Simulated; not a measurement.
# The band structure of 1T-VSe₂ monolayer by spin

1T-VSe₂ monolayer, a = 3.285 Å in the plane. A PBE calculation by the program (a plane-wave cutoff of 420 eV and 18 × 18 × 1 k-points). The cell of 3 atoms carries a moment of 0.52 μB. Zero is the Fermi level, the same for both spins.

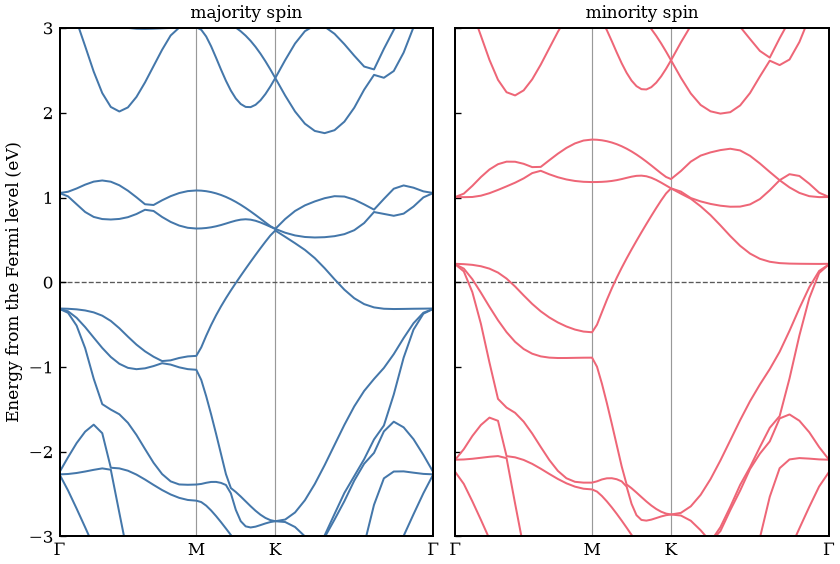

One majority band crosses the Fermi level. Three minority bands cross the Fermi level. The bands are those of this one magnetic state; whether another order of the moments lies lower isn't tested here. Spin–orbit coupling isn't included.

Cost of the run (SCF, bands and DOS, PBE-D3(BJ), spin-polarised, VSe2, 3 atoms, k-mesh 18×18×1, cutoff 420 eV): 19 s of wall time on 2 threads of Intel Xeon 6975P-C (Granite Rapids), shared host.
